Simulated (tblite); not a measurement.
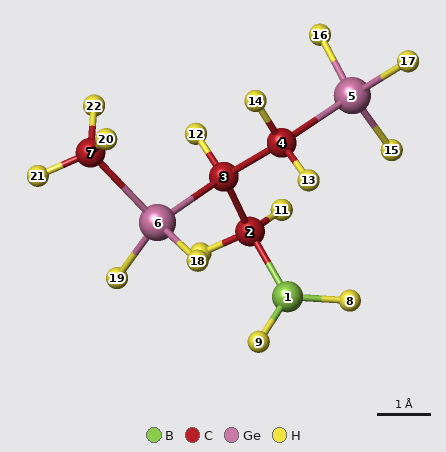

This is the input geometry for a relaxation of C₄H₁₅BGe₂. Style: ball-and-stick. Shown from a free direction.

Theory: tblite 0.8.0, GFN2-xTB geometry optimisation, gas phase.

```xyz
22

B    -1.4979   -1.9030   -0.3919
C    -0.9577   -1.0390    0.8025
C     0.0463    0.0042    0.4311
C    -0.4775    1.0501   -0.5441
Ge   -2.0070    2.0206    0.1892
Ge    1.5422   -0.9050   -0.3985
C     3.1587    0.1587   -0.1516
H    -2.6344   -1.7095   -0.6983
H    -0.8875   -2.7354   -0.9509
H    -0.3912   -1.7637    1.4751
H    -1.7868   -0.6601    1.4362
H     0.3997    0.5323    1.3568
H    -0.7576    0.6338   -1.5233
H     0.3430    1.7948   -0.6792
H    -3.2046    1.0598    0.4080
H    -1.6477    2.7947    1.4966
H    -2.4495    3.0859   -0.8667
H     1.2286   -1.1835   -1.8767
H     1.6942   -2.2644    0.3752
H     3.3664    0.6729   -1.1000
H     3.9597   -0.5186    0.1466
H     2.9502    0.8935    0.6624
```

### Where does the relaxation end?

After 114 geometry steps the energy has fallen by 0.570 eV. The largest move after the best rigid fit is that of H8, 0.91 Å. By element the largest moves are H 0.91 Å, B 0.23 Å, Ge 0.19 Å, C 0.13 Å. Some distances before and after: C3–Ge6 1.937 → 2.000 Å, Ge5–H16 1.561 → 1.499 Å, Ge6–H19 1.572 → 1.513 Å, Ge5–H15 1.551 → 1.496 Å. Bond angles that change, for instance: C2–C3–Ge6 107.3° → 114.0°, C3–C2–H11 113.9° → 108.4°, C3–Ge6–H19 105.7° → 110.8°. Among other motions, groups turn about B1–C2 by about 55°, Ge6–C7 by about 40°, C4–Ge5 by about 20°. Cost: 1.1 s on 1 thread of Arm Neoverse V1, on a shared host.

Step by step:

```json
{"step": "0", "E − E(0), eV": "0.0000"}
{"step": "1", "E − E(0), eV": "-0.1613"}
{"step": "2", "E − E(0), eV": "-0.2496"}
{"step": "3", "E − E(0), eV": "-0.2943"}
{"step": "4", "E − E(0), eV": "-0.3273"}
{"step": "5", "E − E(0), eV": "-0.3459"}
{"step": "6", "E − E(0), eV": "-0.3673"}
{"step": "7", "E − E(0), eV": "-0.3868"}
{"step": "8", "E − E(0), eV": "-0.4079"}
{"step": "9", "E − E(0), eV": "-0.4253"}
{"step": "10", "E − E(0), eV": "-0.4373"}
{"step": "15", "E − E(0), eV": "-0.4655"}
{"step": "21", "E − E(0), eV": "-0.4833"}
{"step": "26", "E − E(0), eV": "-0.4891"}
{"step": "32", "E − E(0), eV": "-0.4954"}
{"step": "37", "E − E(0), eV": "-0.5048"}
{"step": "43", "E − E(0), eV": "-0.5167"}
{"step": "48", "E − E(0), eV": "-0.5234"}
{"step": "54", "E − E(0), eV": "-0.5323"}
{"step": "59", "E − E(0), eV": "-0.5414"}
{"step": "65", "E − E(0), eV": "-0.5489"}
{"step": "70", "E − E(0), eV": "-0.5527"}
{"step": "76", "E − E(0), eV": "-0.5581"}
{"step": "81", "E − E(0), eV": "-0.5620"}
{"step": "87", "E − E(0), eV": "-0.5654"}
{"step": "92", "E − E(0), eV": "-0.5670"}
{"step": "98", "E − E(0), eV": "-0.5686"}
{"step": "103", "E − E(0), eV": "-0.5694"}
{"step": "109", "E − E(0), eV": "-0.5699"}
{"step": "114", "E − E(0), eV": "-0.5701"}
```

Final geometry:

```xyz
22

B    -1.7220   -1.9126   -0.3239
C    -1.0906   -1.0436    0.8138
C     0.0278   -0.0775    0.4261
C    -0.4640    0.9603   -0.5750
Ge   -1.9728    2.0493    0.0874
Ge    1.6715   -0.9740   -0.2767
C     3.2154    0.2513   -0.1701
H    -2.7590   -2.4242   -0.1459
H    -1.1522   -2.0977   -1.3290
H    -0.6939   -1.7636    1.5434
H    -1.8599   -0.4825    1.3625
H     0.3474    0.4571    1.3324
H    -0.7667    0.4642   -1.4997
H     0.3524    1.6431   -0.8296
H    -3.3001    1.3624    0.0206
H    -1.7581    2.4589    1.5138
H    -2.1173    3.3147   -0.7029
H     1.5062   -1.4137   -1.7087
H     1.9740   -2.2318    0.5073
H     3.0502    1.1342   -0.7832
H     4.1236   -0.2329   -0.5183
H     3.3777    0.5774    0.8541
```

The end point in the same view:

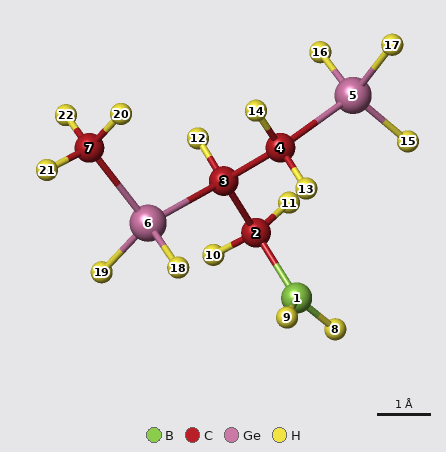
